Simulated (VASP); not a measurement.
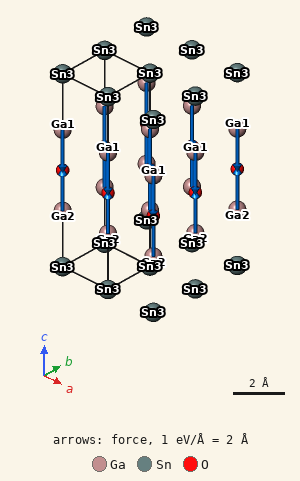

Starting geometry of crystalline Ga₂SnO (a generated structure, set up in P6/mmm) with the computed forces as blue arrows. The picture is a ball-and-stick view of the cell of the calculation, repeated 2 × 2 × 1 with one cell outlined, seen from a free direction.

The run lets cell and atoms move.

These are results of VASP 6.6.1, Kohn-Sham DFT of a periodic cell, PBE, VASP PAW PBE potentials, recommended, not measurements.

Input file:
```
PREC     = Normal         # precision mode
ENCUT    = 520            # plane-wave cutoff, eV
EDIFF    = 1E-4           # SCF threshold, eV
ISMEAR   = 0              # smearing method
SIGMA    = 0.15           # smearing width, eV
LREAL    = F              # projectors in reciprocal space
LASPH    = T              # aspherical terms in the spheres
NELM     = 60             # most SCF steps
ALGO     = Fast           # electronic algorithm
ISIF     = 3              # what is computed and relaxed
LWAVE    = F              # write WAVECAR
LCHARG   = F              # write CHGCAR
GGA      = PE             # functional
IBRION   = 2              # ionic algorithm
NSW      = 24             # ionic steps
EDIFFG   = -0.08          # ionic threshold
```

Command:
```bash
cat potpaw_PBE.64/Ga_d/POTCAR potpaw_PBE.64/Sn_d/POTCAR potpaw_PBE.64/O/POTCAR > POTCAR
mpirun -np 1 vasp_std > vasp.out
```

Q: Is this structure relaxed? If not, where do the atoms go?

A: It isn't relaxed: the largest force vector, on Ga atoms, is 0.90 eV/Å. The atoms end up moving mostly along the starting forces (cosine between the two patterns 1.00). The largest moves relative to the cell, 0.14 Å, are those of Ga atoms. Sn and O stay in place. The volume changes by +9.3 %, with a = b 3.437 → 3.348 Å (−2.6 %), c 7.969 → 9.180 Å (+15.2 %). Among the contacts that change: Ga–Sn 2.313 → 2.809 Å, Ga–O 1.672 → 1.782 Å. The space group stays P6/mmm (No. 191). Over 11 geometry steps the energy falls by 507 meV per atom. Largest force component: 0.9 eV/Å at the start, 0.014 eV/Å at the end. Pressure: 16.80 GPa at the start and 0.08 GPa at the end. At step 1 the optimiser overshot: the energy rose above the start, and later steps came back.

Limits of the set-up: without a dispersion correction the spacing of layers or molecules that only dispersion holds together is unreliable.

Timing: the PBE cell relaxation behind this (4 atoms in its input) took 1.7 min of wall time on one MPI rank of Intel Xeon Platinum 8488C (Sapphire Rapids). The host was shared, so the time is rough.
